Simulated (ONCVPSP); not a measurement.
## Pseudopotential generation for Ta

System: tantalum (Ta, Z = 73), core [Xe] 4f14, reference valence 5d3.5 6s1.5, valence charge 5.
Method: ONCV potential, PBEsol, fully relativistic, made with ONCVPSP 4.0.1.

Input file:
```
# ATOM AND REFERENCE CONFIGURATION
# atsym  z   nc   nv     iexc    psfile
  Ta 73.00   12    2  -116133      upf
#
#   n    l    f
    1    0    2.00
    2    0    2.00
    2    1    6.00
    3    0    2.00
    3    1    6.00
    3    2   10.00
    4    0    2.00
    4    1    6.00
    4    2   10.00
    4    3   14.00
    5    0    2.00
    5    1    6.00
    5    2    3.50
    6    0    1.50
#
# PSEUDOPOTENTIAL AND OPTIMIZATION
# lmax
    2
#
#   l,   rc,      ep,       ncon, nbas, qcut
    0    2.50    0.00    4    8    2.80
    1    2.10    0.02    5    9    3.70
    2    1.90    0.00    4    9    4.60
#
# LOCAL POTENTIAL
# lloc, lpopt,  rc(5),   dvloc0
    4    5    1.30   -1.00
#
# VANDERBILT-KLEINMAN-BYLANDER PROJECTORs
# l, nproj, debl
    0    2    2.70
    1    1    0.90
    2    1    2.10
#
# MODEL CORE CHARGE
# icmod, fcfact, rcfact
    3    2.50    1.60
#
# LOG DERIVATIVE ANALYSIS
# epsh1, epsh2, depsh
   -2.00    5.00    0.02
#
# OUTPUT GRID
# rlmax, drl
    6.00    0.01
#
# TEST CONFIGURATIONS
# ncnf
    4
# nvcnf
#   n    l    f
    2
    5    2    3.00
    6    0    2.00
#
    2
    5    2    3.00
    6    0    1.00
#
    2
    5    2    3.00
    6    0    0.00
#
    3
    5    2    3.00
    6    0    1.00
    6    1    1.00
#
```

Hardware: 1 CPU thread, shared host.

Command:
```bash
oncvpspr.x < Ta.dat > Ta.out
```

Log (extracts):
```
ONCVPSP  (Optimized Norm-Conservinng Vanderbilt PSeudopotential)
relativistic version 4.0.1

#   n    l    f        energy (Ha)
    1    0    2.00    -2.4715209D+03
    2    0    2.00    -4.2433049D+02
    2    1    6.00    -3.5887080D+02    -4.0552726D+02
    3    0    2.00    -9.7166737D+01
    3    1    6.00    -7.8771437D+01    -8.8814489D+01
    3    2   10.00    -6.2484600D+01    -6.4672569D+01
    4    0    2.00    -1.9771704D+01
    4    1    6.00    -1.4015054D+01    -1.6330827D+01
    4    2   10.00    -7.9375816D+00    -8.3629693D+00
    4    3   14.00    -8.4079615D-01    -9.1364958D-01
    5    0    2.00    -2.6447405D+00
    5    1    6.00    -1.3277371D+00    -1.6490890D+00
    5    2    3.50    -1.0645291D-01    -1.2693603D-01
    6    0    1.50    -1.9173132D-01

Reference configufation results
  iterations    31
  all-electron total energy (Ha)   -1.56211931D+04

Begin loop to  construct optimized pseudo wave functions
and semi-local pseudopoentials for all angular momenta

   Wellstate for l =  0  n =  8 kap= -1
     eigenvalue =   2.5083
     asymptotic potential =   3.0083
     half-point radius =  4.0954

Calculating optimized projector #   1

 for l=   0

    Fraction of norm inside rc  0.254763
    Optimizing pswf for qcut=   2.80 a_B^-1,  ecut=   3.91 Ha
    Residual kinetic energy error=  1.05D-04 Ha
 ERROR pspot:  first pseudo wave function has node,          program will stop
 ERROR pspot: try changing psp parameters for this l
```

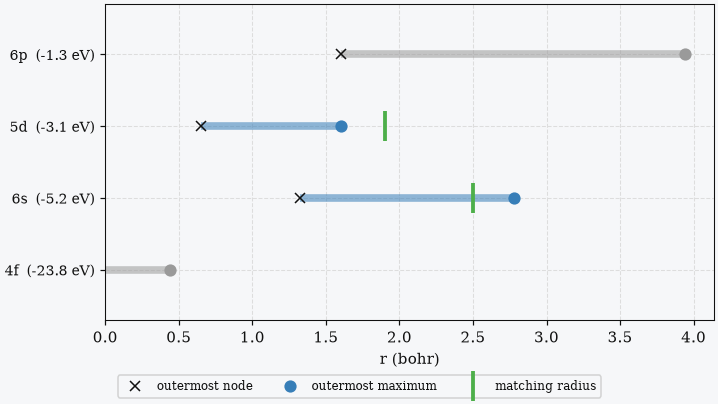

*Outer shells of the all-electron reference atom: each bar runs from the outermost node (or the nucleus) to the outermost maximum of u(r); the tick is the radius chosen for the pseudo-wave. Shells without a tick have no pseudo-wave of their own. Levels, nodes and maxima are from ld1.x, scalar-relativistic.*

- Radii against the shells: 6s: 2.50 bohr, between node and maximum; 5d: 1.90 bohr, outside the maximum.

Outcome:

```tsv
quantity	value
outcome	ended with an error
wall time	0.65 s
```

Diagnosis:

The generator stopped with the message “ERROR pspot: first pseudo wave function has node, program will stop”. In words: the optimised pseudo-wave of the first projector has a node, so the radial equation cannot be inverted for a potential. It was at work on the s channel when it stopped.
